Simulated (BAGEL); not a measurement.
# HF/6-31G(d) (density fitting with cc-pvqz-jkfit, spherical functions) run of C6H8 (1,3-Cyclohexadiene)

Aim: the vertical singlet–triplet gap of C6H8 (1,3-Cyclohexadiene) at HF/6-31G* (density fitting with cc-pvqz-jkfit, spherical functions), from 2 runs. 

Program for the calculation: BAGEL 1.2.2.

3 further runs of the same task are left out: 3 set aside as unsound or not needed. Runs told in other sessions of the task aren't counted.

## Step 1: The structure to begin with

C6H8 has 14 atoms, charge 0, and is taken as a singlet. As SMILES, `C1=CCCC=C1`. The coordinates come from a PBE0-D4/def2-TZVP relaxation.

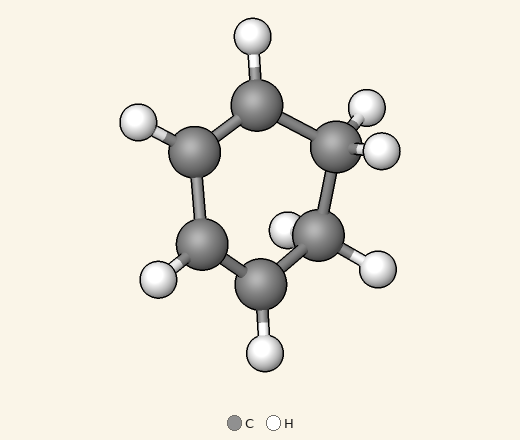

The structure, seen from a chosen angle (carbon grey, hydrogen white).

## Step 2: A single-point energy at HF/6-31G(d) (density fitting with cc-pvqz-jkfit, spherical functions)

Contents of hf.json:

```json
{ "bagel": [

{
  "title": "molecule",
  "basis": "6-31gs.json",
  "df_basis": "cc-pvqz-jkfit",
  "angstrom": true,
  "geometry": [
    { "atom": "C", "xyz": [   -0.368800,   -1.509750,    0.053650 ] },
    { "atom": "C", "xyz": [    0.417410,   -0.957880,    0.981200 ] },
    { "atom": "C", "xyz": [    0.929420,    0.439410,    0.800870 ] },
    { "atom": "C", "xyz": [   -0.059100,    1.301560,    0.025840 ] },
    { "atom": "C", "xyz": [   -0.609540,    0.573900,   -1.163530 ] },
    { "atom": "C", "xyz": [   -0.762120,   -0.752170,   -1.127710 ] },
    { "atom": "H", "xyz": [   -0.705760,   -2.535870,    0.154260 ] },
    { "atom": "H", "xyz": [    0.744910,   -1.532050,    1.841590 ] },
    { "atom": "H", "xyz": [    1.155780,    0.899310,    1.765970 ] },
    { "atom": "H", "xyz": [    1.883990,    0.389860,    0.254650 ] },
    { "atom": "H", "xyz": [    0.413370,    2.239770,   -0.275330 ] },
    { "atom": "H", "xyz": [   -0.899610,    1.579070,    0.680470 ] },
    { "atom": "H", "xyz": [   -0.938120,    1.145490,   -2.025230 ] },
    { "atom": "H", "xyz": [   -1.201810,   -1.280690,   -1.966710 ] }
  ]
},
{
  "title": "hf",
  "charge": 0
},
{
  "title": "print",
  "file": "orbitals.molden",
  "orbitals": true
}

]}
```

The basis set 6-31G* is read from a file made from the Basis Set Exchange's data (not shown).

The run is started by

```bash
$ BAGEL_NUM_THREADS=1 BAGEL hf.json > hf.out
```

What it wrote:

```text
* using 1 threads per process

  ===============================================================
  ===============================================================

  *** Geometry ***

  { "atom" : "C", "xyz" : [     -0.696931,     -2.853014,      0.101384 ] },
  { "atom" : "C", "xyz" : [      0.788791,     -1.810131,      1.854199 ] },
  { "atom" : "C", "xyz" : [      1.756349,      0.830365,      1.513425 ] },
  { "atom" : "C", "xyz" : [     -0.111683,      2.459592,      0.048831 ] },
  { "atom" : "C", "xyz" : [     -1.151864,      1.084514,     -2.198753 ] },
  { "atom" : "C", "xyz" : [     -1.440198,     -1.421395,     -2.131063 ] },
  { "atom" : "H", "xyz" : [     -1.333693,     -4.792100,      0.291509 ] },
  { "atom" : "H", "xyz" : [      1.407676,     -2.895155,      3.480101 ] },
  { "atom" : "H", "xyz" : [      2.184108,      1.699450,      3.337200 ] },
  { "atom" : "H", "xyz" : [      3.560225,      0.736729,      0.481219 ] },
  { "atom" : "H", "xyz" : [      0.781156,      4.232552,     -0.520298 ] },
  { "atom" : "H", "xyz" : [     -1.700017,      2.984010,      1.285902 ] },
  { "atom" : "H", "xyz" : [     -1.772790,      2.164662,     -3.827130 ] },
  { "atom" : "H", "xyz" : [     -2.271092,     -2.420153,     -3.716543 ] },

  Number of auxiliary basis functions:     1044

  Since a DF basis is specified, we compute 2- and 3-index integrals:
    o Being stored without compression. Storage requirement is 0.084 GB

  Number of basis functions:      100
  Number of electrons      :       44

    * METHOD: MOLECULE                             1.55

  *** RHF ***

  === Nuclear Repulsion ===
   220.2384355507

      * DIIS with orbital gradients will be used.

  === RHF iteration (6-31gs.json) ===
      0       -231.68090710          0.01362344           0.25
      1       -231.81125370          0.00507157           0.25
      2       -231.82787522          0.00171510           0.25
      3       -231.82987656          0.00017244           0.25
      4       -231.82990950          0.00005239           0.25
      5       -231.82991317          0.00002037           0.25
      6       -231.82991369          0.00000649           0.25
      7       -231.82991375          0.00000250           0.25
      8       -231.82991376          0.00000081           0.26
      9       -231.82991376          0.00000031           0.26
     10       -231.82991376          0.00000012           0.26
     11       -231.82991376          0.00000004           0.25
     12       -231.82991376          0.00000002           0.26
     13       -231.82991376          0.00000001           0.27
    * SCF iteration converged.

    * Permanent dipole moment:
           (   -0.054648,    -0.108870,    -0.051636) a.u.

    * METHOD: HF                                   4.06

    * METHOD: PRINT                                0.03

  ===============================================================
```

Run time: 6 s. Hardware: 1 thread of Arm Neoverse V1, shared host; peak memory 0.28 GiB.

## Step 3: The triplet at the same level

Contents of job.json:

```json
{ "bagel" : [

{
  "title" : "molecule",
  "basis" : "6-31gs.json",
  "df_basis" : "cc-pvqz-jkfit",
  "angstrom" : true,
  "geometry" : [
    { "atom" : "C", "xyz" : [   -0.368800,   -1.509750,    0.053650 ] },
    { "atom" : "C", "xyz" : [    0.417410,   -0.957880,    0.981200 ] },
    { "atom" : "C", "xyz" : [    0.929420,    0.439410,    0.800870 ] },
    { "atom" : "C", "xyz" : [   -0.059100,    1.301560,    0.025840 ] },
    { "atom" : "C", "xyz" : [   -0.609540,    0.573900,   -1.163530 ] },
    { "atom" : "C", "xyz" : [   -0.762120,   -0.752170,   -1.127710 ] },
    { "atom" : "H", "xyz" : [   -0.705760,   -2.535870,    0.154260 ] },
    { "atom" : "H", "xyz" : [    0.744910,   -1.532050,    1.841590 ] },
    { "atom" : "H", "xyz" : [    1.155780,    0.899310,    1.765970 ] },
    { "atom" : "H", "xyz" : [    1.883990,    0.389860,    0.254650 ] },
    { "atom" : "H", "xyz" : [    0.413370,    2.239770,   -0.275330 ] },
    { "atom" : "H", "xyz" : [   -0.899610,    1.579070,    0.680470 ] },
    { "atom" : "H", "xyz" : [   -0.938120,    1.145490,   -2.025230 ] },
    { "atom" : "H", "xyz" : [   -1.201810,   -1.280690,   -1.966710 ] }
  ]
},
{ "title" : "uhf", "charge" : 0, "nopen" : 2 },
{ "title" : "print", "file" : "orbitals.molden", "orbitals" : true }

]}
```

The basis set 6-31G* is read from a file made from the Basis Set Exchange's data (not shown).

The run is started by

```bash
$ BAGEL_NUM_THREADS=1 BAGEL job.json > job.out
```

What it wrote:

```text
* using 1 threads per process

  ===============================================================
  ===============================================================

  *** Geometry ***

  { "atom" : "C", "xyz" : [     -0.696931,     -2.853014,      0.101384 ] },
  { "atom" : "C", "xyz" : [      0.788791,     -1.810131,      1.854199 ] },
  { "atom" : "C", "xyz" : [      1.756349,      0.830365,      1.513425 ] },
  { "atom" : "C", "xyz" : [     -0.111683,      2.459592,      0.048831 ] },
  { "atom" : "C", "xyz" : [     -1.151864,      1.084514,     -2.198753 ] },
  { "atom" : "C", "xyz" : [     -1.440198,     -1.421395,     -2.131063 ] },
  { "atom" : "H", "xyz" : [     -1.333693,     -4.792100,      0.291509 ] },
  { "atom" : "H", "xyz" : [      1.407676,     -2.895155,      3.480101 ] },
  { "atom" : "H", "xyz" : [      2.184108,      1.699450,      3.337200 ] },
  { "atom" : "H", "xyz" : [      3.560225,      0.736729,      0.481219 ] },
  { "atom" : "H", "xyz" : [      0.781156,      4.232552,     -0.520298 ] },
  { "atom" : "H", "xyz" : [     -1.700017,      2.984010,      1.285902 ] },
  { "atom" : "H", "xyz" : [     -1.772790,      2.164662,     -3.827130 ] },
  { "atom" : "H", "xyz" : [     -2.271092,     -2.420153,     -3.716543 ] },

  Number of auxiliary basis functions:     1044

  Since a DF basis is specified, we compute 2- and 3-index integrals:
    o Being stored without compression. Storage requirement is 0.084 GB

  Number of basis functions:      100
  Number of electrons      :       44

    * METHOD: MOLECULE                             1.59

  *** Open-shell HF ***

  === Nuclear Repulsion ===
   220.2384355507

      * DIIS with orbital gradients will be used.

  === UHF iteration (6-31gs.json) ===
      0       -231.55505988          0.02655892           0.54
      1       -231.70201047          0.01018903           0.54
      2       -231.72440749          0.00483550           0.55
      3       -231.72959325          0.00129340           0.54
      4       -231.73169919          0.00048838           0.56
      5       -231.73223887          0.00016802           0.56
      6       -231.73229685          0.00005435           0.55
      7       -231.73230541          0.00002157           0.56
      8       -231.73230792          0.00000431           0.59
      9       -231.73230812          0.00000169           0.57
     10       -231.73230817          0.00000105           0.56
     11       -231.73230820          0.00000044           0.55
     12       -231.73230820          0.00000028           0.54
     13       -231.73230821          0.00000023           0.55
     14       -231.73230821          0.00000024           0.56
     15       -231.73230821          0.00000023           0.55
     16       -231.73230820          0.00000018           0.56
     17       -231.73230820          0.00000009           0.58
     18       -231.73230820          0.00000006           0.55
     19       -231.73230820          0.00000004           0.55
     20       -231.73230820          0.00000003           0.56
     21       -231.73230820          0.00000002           0.56
     22       -231.73230820          0.00000001           0.55
     23       -231.73230820          0.00000001           0.53
     24       -231.73230820          0.00000001           0.52
     25       -231.73230820          0.00000001           0.52
     26       -231.73230820          0.00000001           0.52
     27       -231.73230820          0.00000001           0.52
     28       -231.73230820          0.00000001           0.52
    * SCF iteration converged.

    * S^2 (UHF) is 2.0206

    * Permanent dipole moment:
           (   -0.045171,    -0.089999,    -0.042622) a.u.

    * METHOD: UHF                                 16.47

    * METHOD: PRINT                                0.02

  ===============================================================
```

Run time: 18 s. Hardware: 1 thread of Arm Neoverse V1, shared host; peak memory 0.28 GiB.

## Step 4: Results

At HF/6-31G* (density fitting with cc-pvqz-jkfit, spherical functions):

| quantity | value |
| --- | --- |
| singlet: total energy | -231.82991 Eh |
| singlet: dipole moment | 0.34 D |
| singlet: HOMO energy | -8.03 eV |
| singlet: LUMO energy | 3.62 eV |
| singlet: HOMO–LUMO gap | 11.65 eV |
| triplet: total energy | -231.73231 Eh |
| triplet: dipole moment | 0.28 D |
| triplet: ⟨S²⟩ | 2.021 |
| vertical energy of the triplet above the singlet | 2.656 eV |

At this shape the triplet lies 2.66 eV (256 kJ/mol) above the singlet.
